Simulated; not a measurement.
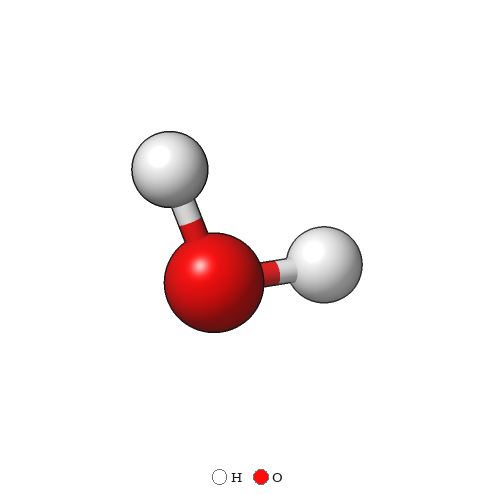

The picture shows a molecular structure as a ball-and-stick model.

The computed structure is the end point of a PBE0-D4/def2-TZVP optimisation.

Count the atoms of each element.

H2O, 3 atoms: 2 hydrogen and 1 oxygen.

Count the bonded pairs by element.

2 O–H. Sticks follow a distance rule.

More results for the same structure follow; atom numbers are the same in all pictures, views and colours differ.

Geometry

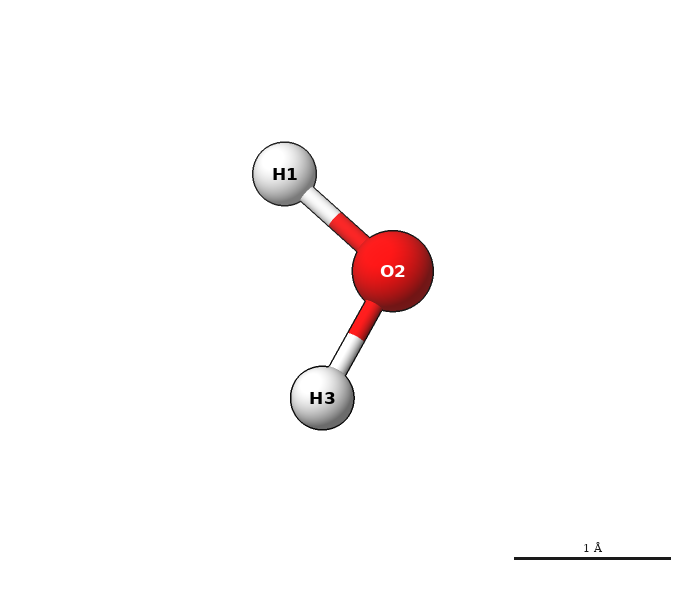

Atoms carry their numbers in the input.

What is the geometry at O2?

O2 has 2 neighbours (H1 at 0.96, H3 at 0.96 Å); the arrangement is bent.

Dipole moment

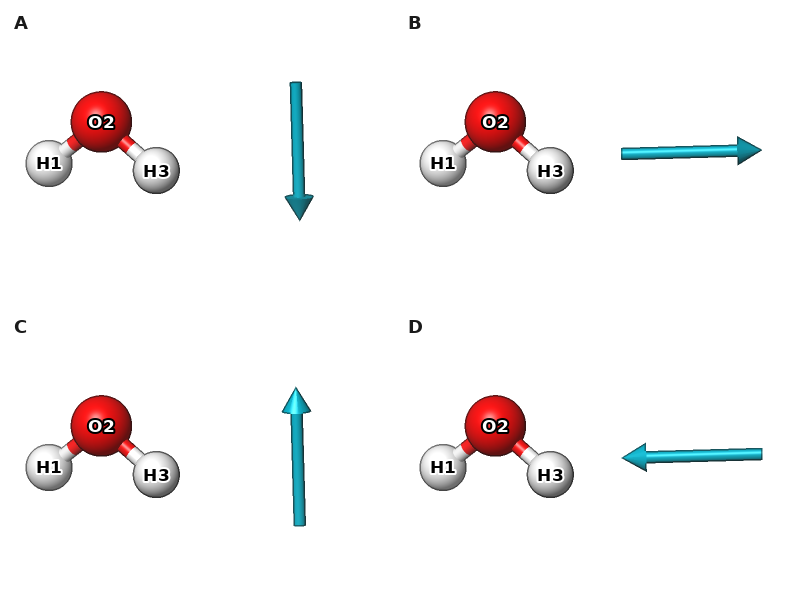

The same molecule four times, each with an arrow. Properties computed with RKS PBE0-D4/def2-TZVP.

Which arrow points along the dipole moment, from the negative to the positive end?

A. The dipole moment is 2.07 D; it points from the side of O2 to the side of H1, H3 (the outermost atoms at the two ends).

Vibrations

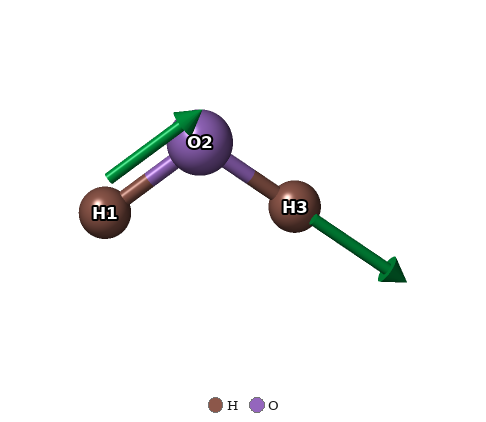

The arrows show one normal mode. Harmonic vibrations computed with RKS PBE0-D4/def2-TZVP at a stationary point of the same level.

What kind of motion is it?

Mostly out-of-phase stretching of 2 O–H bonds.

At what wavenumber does it lie?

3959 cm⁻¹; it is mode 3 of 3 counted from the lowest.

Charges

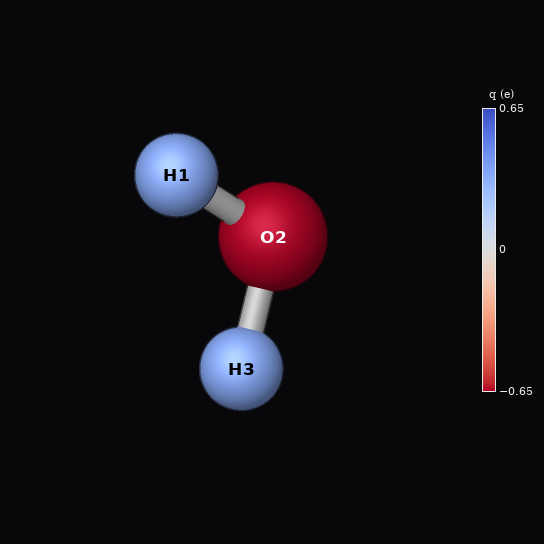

Atoms are coloured by their Mulliken charges. Level of theory: RKS PBE0-D4/def2-TZVP.

Give the Mulliken charges atom by atom.

| atom | value (e) |
| --- | --- |
| H1 | 0.32 |
| O2 | −0.65 |
| H3 | 0.32 |

Mulliken values depend strongly on the basis set and can even reverse the polarity of a bond.

Wall times with 3 atoms in the input: PBE0-D4/def2-TZVP vibrational analysis, 1.5 s; PBE0-D4/def2-TZVP relaxation, 1.8 s. They ran on 4 threads of Intel Xeon at 2.5 GHz. Launch command: `dft run in.yaml --threads 4 --pin off --events-out ev --progress --plain --max-ram 9574MiB`. The times give a sense of scale, and aren't a controlled comparison. The hosts were shared with other jobs. The program was a development build.
